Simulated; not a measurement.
# Si2GeC3: one candidate of a structure search

Where does this trial cell of Si2GeC3 go when cell and atoms are let free?

Computed with an electronic-structure code (DFT PBE, scalar-relativistic, plane waves, PAW, unless a step's input says otherwise).

**1. The starting structure**

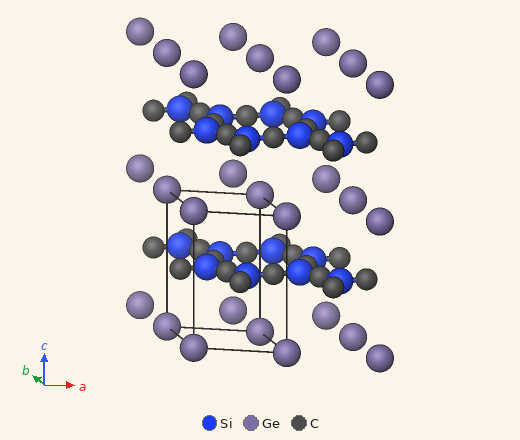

The starting structure, seen slightly off an axis (silicon blue, germanium purple, carbon dark grey). 2×2×2 cells are drawn. Atoms on the faces are drawn again on the opposite ones.

Structure file:

```
Si Ge C
1.0
     3.62416    0.00000    0.00000
    -1.81208    3.13861    0.00000
     0.00000    0.00000    5.31967
Si Ge C
2 1 3
Cartesian
  0.0000 2.0924 2.6598
  1.8121 1.0462 2.6598
  0.0000 0.0000 0.0000
  1.8121 0.0000 2.6598
  -0.9060 1.5693 2.6598
  0.9060 1.5693 2.6598
```

Recipe of the guess: random cell by space group and Wyckoff sites (P6/mmm, No. 191). Lengths come from tabulated atomic sizes and are only a guess.

**2. Probe: one point on a coarse mesh**

Input file input.yaml:

```yaml
crystal:
  lattice:
    - [3.62415938, 0.0, 0.0]
    - [-1.81207969, 3.13861409, 0.0]
    - [0.0, 0.0, 5.31966869]
  atoms:
    - { symbol: Si, position: [0.33333333, 0.66666667, 0.5] }
    - { symbol: Si, position: [0.66666667, 0.33333333, 0.5] }
    - { symbol: Ge, position: [0.0, 0.0, 0.0] }
    - { symbol: C, position: [0.5, 0.0, 0.5] }
    - { symbol: C, position: [0.0, 0.5, 0.5] }
    - { symbol: C, position: [0.5, 0.5, 0.5] }
basis:
  ecutwfc: 420
kpoints:
  mp_grid: { grid: [6, 6, 4] }
hamiltonian:
  xc: pbe
scf:
  occupations: { method: gaussian, width: 0.1 }
  lower_state_search: "off"
output:
  forces: true
  stress: true
  eigenvalues: true
```

Command:

```
$ dft run input.yaml --threads 1 --pin off --max-ram 2560MiB --backend cpu --events-out ev --progress --plain --runs-dir out
```

What it wrote (excerpt; [...] marks lines left out):

```text
Warning: RAYON_NUM_THREADS=1 ignored (pool sized by the plan → 1); use --threads N
[...]
Pseudopotentials: kind: paw
Pseudopotential: Si, paw, valence charge 4, recommended cutoff 420 eV (normal), Si.paw
Pseudopotential: Ge, paw, valence charge 14, recommended cutoff 420 eV (normal), Ge.paw
Pseudopotential: C, paw, valence charge 4, recommended cutoff 420 eV (normal), C.paw
Functional definition: PBE
[...]
Crystal: 6 atoms, lattice volume = 60.510 Å³
Basis set: ecut = 420 eV, 1157 PW (Γ), exchange–correlation on 50×50×72 points (8 copies of the dense FFT grid, shifted against one another)
Bands: 23, of which v1, the nominal top of the filled ones, is band 17 counted from 1 (16 counted from 0)
Symmetry: 24 space group operations
[...]
Free energy (F): -6162.035623 eV
[...]
E sigma→0 (E₀):  -6162.016275 eV
Entropy (-TS):   -0.038695 eV (-6.449 meV/atom)
Fermi energy:    10.595766 eV
[...]
--- Forces (eV/Å), atoms counted from 1 ---
  atom   1  Si    -0.00000000     0.00000000     0.00000000
  atom   2  Si     0.00000000    -0.00000000     0.00000000
  atom   3  Ge    -0.00000000     0.00000000     0.00000000
  atom   4  C     -0.00000000     0.00000000     0.00000000
  atom   5  C      0.00000000    -0.00000000     0.00000000
  atom   6  C      0.00000000     0.00000000     0.00000000
[...]
--- Stress (GPa, compression-positive) ---
      921.210163       0.000000      -0.000000
       -0.000000     921.210163      -0.000000
       -0.000000      -0.000000      14.014839
  P = ⅓ Tr σ = 618.8117 GPa (6188.117 kbar)
--- Band table (eV; the first three rows and the last of 21) ---
[... band rows left out ...]
[...]
```

Wall time 2.8 s (1 thread of Arm Neoverse V1, shared host); peak memory 0.33 GiB.

The probe gives pressure 618.8 GPa, largest force 0.00 eV/Å, gap on this mesh none (metal). A guess like this is first relaxed loosely on the coarse mesh.

[end of part 1 of 3]
